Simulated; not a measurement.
# Dielectric response of CsCaF3 (001), CsF faces films, part 5 of 5

Wanted: ε of perovskite CsCaF3 (001), CsF faces by finite fields on slabs, and the band edges against the vacuum where run.

Plane-wave DFT, PBE, built-in PAW (the session's first sound run).

So far. Step 24 (The bulk with HSE06): The gap is 9.23 eV. Step 25 (Band edges against the vacuum, levels HSE06): The program warns that the averaged potential varies by 0.22 eV in the slab's middle, which these edges carry as an error.

## 26. Varying the input

This step: plane-wave DFT, PBE, built-in PAW.

System of this step: CsCaF3 (001), CsF faces, 2 units. The cell holds 12 atoms: 3 Cs, 7 F and 2 Ca. Its edges and angles: a = 4.520 Å, b = 4.520 Å, c = 27.040 Å, α = 90.0°, β = 90.0°, γ = 90.0°. It derives from CsCaF3 (perovskite CsCaF3). Vacuum lies along c.

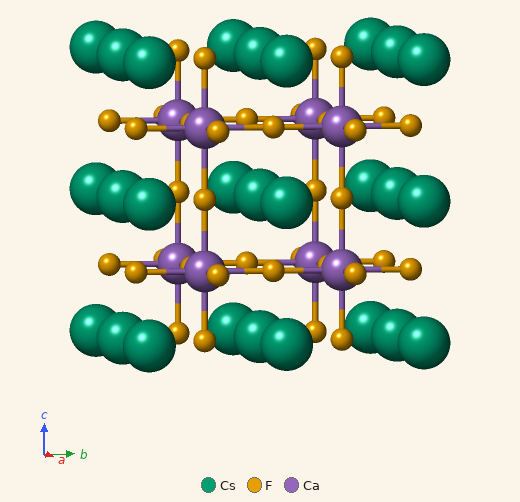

The cell of this step (caesium teal, fluorine orange, calcium purple). 2×2×1 cells are drawn. Some periodic images of atoms are drawn too.

A run with a changed input: it repeats the earlier run at 0.05 V/Å, 2 units with scf.mixing.preconditioner to ldos and kpoints.mp_grid.grid from [6, 6, 1] to [4, 4, 1].

input.yaml

```yaml
crystal:
  lattice:
    - [4.52, 0.0, 0.0]
    - [0.0, 4.52, 0.0]
    - [0.0, 0.0, 27.04]
  atoms:
    - { symbol: Cs, position: [0.0, 0.0, 0.3303934866] }
    - { symbol: F, position: [0.5, 0.5, 0.3308976961] }
    - { symbol: Ca, position: [0.5, 0.5, 0.4140948612] }
    - { symbol: F, position: [0.0, 0.5, 0.413983089] }
    - { symbol: F, position: [0.5, 0.0, 0.413983089] }
    - { symbol: Cs, position: [0.0, 0.0, 0.4999999987] }
    - { symbol: F, position: [0.5, 0.5, 0.5000000007] }
    - { symbol: Ca, position: [0.5, 0.5, 0.5859051394] }
    - { symbol: F, position: [0.0, 0.5, 0.5860169112] }
    - { symbol: F, position: [0.5, 0.0, 0.5860169112] }
    - { symbol: Cs, position: [0.0, 0.0, 0.6696065121] }
    - { symbol: F, position: [0.5, 0.5, 0.6691023048] }
kpoints:
  mp_grid: { grid: [4, 4, 1] }
hamiltonian:
  xc: pbe
scf:
  occupations: { method: fixed }
  convergence: { dr2_threshold: 1.0e-10 }
  mixing: { preconditioner: ldos }
efield:
  axis: 3
  dipole_correction: true
  ramp_position: 0.97
  ramp_width: 0.06
  amplitude: 0.05
output:
  write_potential: true
  write_density: true
  volumetric_format: npy
```

Started as:

```sh
dft run input.yaml --threads 4 --pin off --max-ram 12288MiB --backend cpu --events-out ev --progress --plain --runs-dir out
```

Numbers of over 12 decimals in the logs are rounded to 6 here.

The log of the run:

```text
Error: inconsistent input (scf.mixing.preconditioner, scf.occupations.method): ldos needs the smeared local DOS at the Fermi level to build its model. With no smearing kernel (method: fixed, a smearing width below the step floor, tetrahedron integration, or explicit occupations) the LDOS field is never tabulated. Use a smearing scheme with a finite width, or preconditioner: auto
```

Wall time 0.02 s (4 threads of Arm Neoverse V1, shared host); peak memory 0.031 GiB.

The program refused the input before any cycle.

The program's message: “Error: inconsistent input (scf.mixing.preconditioner, scf.occupations.method): ldos needs the smeared local DOS at the Fermi level to build its model. With no smearing kernel (method: fixed, a smearin …”

## 27. The same run with other settings

Another changed input: it repeats the earlier run at 0.05 V/Å, 2 units with basis.ecutwfc to 350 eV and kpoints.mp_grid.grid from [6, 6, 1] to [9, 9, 1].

input.yaml: that of step 26 with these lines changed.

```diff
@@ -19,3 +19,3 @@
 kpoints:
-  mp_grid: { grid: [4, 4, 1] }
+  mp_grid: { grid: [9, 9, 1] }
 hamiltonian:
@@ -25,3 +25,2 @@
   convergence: { dr2_threshold: 1.0e-10 }
-  mixing: { preconditioner: ldos }
 efield:
@@ -36 +35,3 @@
   volumetric_format: npy
+basis:
+  ecutwfc: "350 eV"
```

The log of the run:

```text
Warning: basis.ecutwfc = 350 eV is below the records' recommended 420 eV, and the density's cutoff is lower with it unless basis.ecutrho_ratio is high enough to keep the records' density cutoff: compare with a run at a higher cutoff
[...]
Crystal: 12 atoms, lattice volume = 552.438 Å³
Basis set: ecut = 350 eV, 8219 PW (Γ)
Bands: 60, of which v1, the nominal top of the filled ones, is band 48 counted from 1 (47 counted from 0)
Symmetry: 8 space group operations
k-points: 15 of 81
[...]
SCF iter   1: F=—  HF=-26332.355177 eV  |F-HF|=—  |Δ(HF+E_count)|=         —  Δρ=6.11e-2  dr2=2.45e1  ethr=3.10e-3  p=0.071 e·Å  D=2.34e-2 V/Å  ΔV_dip=-0.63 eV  dr2_dipole=7.33e-4  V_vac-E_F(+/−)=12.97/12.37 eV  ⟨swp⟩=9.8  Hψ=4570  notcnv=0  defer=147
[...]
SCF iter  12: F=-26323.976571 eV  HF=-26323.976571 eV  |F-HF|=6.55e-11  |Δ(HF+E_count)|=   1.01e-9  Δρ=1.76e-7  dr2=7.61e-11  ethr=1.00e-12  p=0.040 e·Å  D=1.30e-2 V/Å  ΔV_dip=-0.35 eV  dr2_dipole=5.76e-14  V_vac-E_F(+/−)=6.22/5.34 eV  ⟨swp⟩=24.7  Hψ=5999  notcnv=0
SCF 1 converged in 12 iterations: F = -26323.976571 eV  dr2 = 7.61e-11
[...]
SCF converged after 12 iterations
[...]
Free energy (F): -26323.976571 eV
[...]
Internal energy: -26323.976571 eV  (E = F + TS)
E sigma→0 (E₀):  -26323.976571 eV
Fermi energy:    -1.931940 eV
Dipole field:    D = 0.013013 V/Å  (p = 0.039729 e·Å, saw-weighted, corrected)
Work function:   not extracted (applied field tilts the vacuum); planar V_es + V_field profile in the machine report
[...]
--- Band table (eV; the first three rows and the last of 15) ---
  k-point 0: bands = [... 44 lower, -2.2123, -2.2123, -2.0263, -2.0263, 3.0276, 3.4185, 3.9197, 4.7708, ... 8 higher]
  k-point 1: bands = [... 44 lower, -2.2404, -2.2179, -2.0547, -2.0482, 3.1239, 3.5175, 4.0199, 4.8815, ... 8 higher]
  k-point 2: bands = [... 44 lower, -2.2916, -2.2413, -2.1275, -2.0934, 3.3968, 3.7937, 4.3052, 5.1820, ... 8 higher]
  k-point 14: bands = [... 44 lower, -2.1480, -2.1186, -1.9618, -1.9319, 5.2993, 5.5263, 5.5900, 5.7833, ... 8 higher]
```

Run time: 20 s. Hardware: 4 threads; peak memory 1.1 GiB.

```tsv
quantity	this run	earlier run	difference
dipole along the normal (e·Å)	0.03973	0.03976	-2.7e-5
gap on the k-mesh (eV)	4.960	4.965	-0.0055
```

Nothing in the table moves by 0.01 in its unit (for the dipole 0.5 % and 5e-5 e·Å).

The change did no harm here.

## 28. What came out

```
electronic ε from the thickness series : 2.33
static ε from the thickness series     : 9.91
local electronic ε, middle of 5 units  : 2.33
ionisation energy, levels by PBE       : 6.29 eV
electron affinity, levels by PBE       : -0.893 eV
ionisation energy, levels by HSE06     : 7.88 eV
electron affinity, levels by HSE06     : -1.35 eV
```

**Reading.** The films give an electronic ε of 2.33 and a static ε of 9.91. The slope of the series and the field inside the thickest film give 2.33 and 2.33, in agreement. Ions raise ε from 2.33 to 9.91. The static value rests on two thicknesses alone. HSE06 levels deepen the valence edge by 1.59 eV on the same PBE surface dipole. The bulk conduction edge lies above the vacuum level: a negative electron affinity. The alignment warns that the averaged potential still varies by 0.22 eV in the slab's middle, which the band edges carry as an error. The in-plane lattice constants are held at typed bulk values. Semilocal functionals tend to overestimate the electronic ε a little.

[Logs are printed without paths, hosts, clocks, repeated set-up lines and the standing remarks that a program may print on its own settings, such as how far it seeks lower states.]

[Hosts, paths, dates, database ids (printed as entryN), source tags and the programs' standing remarks are cut or masked in the printed files.]

[Maps of the electrostatic potential energy from the program leave out the sawtooth potential of an applied field or a dipole correction, so their vacuum need not be flat; planar profiles and work functions include it.]
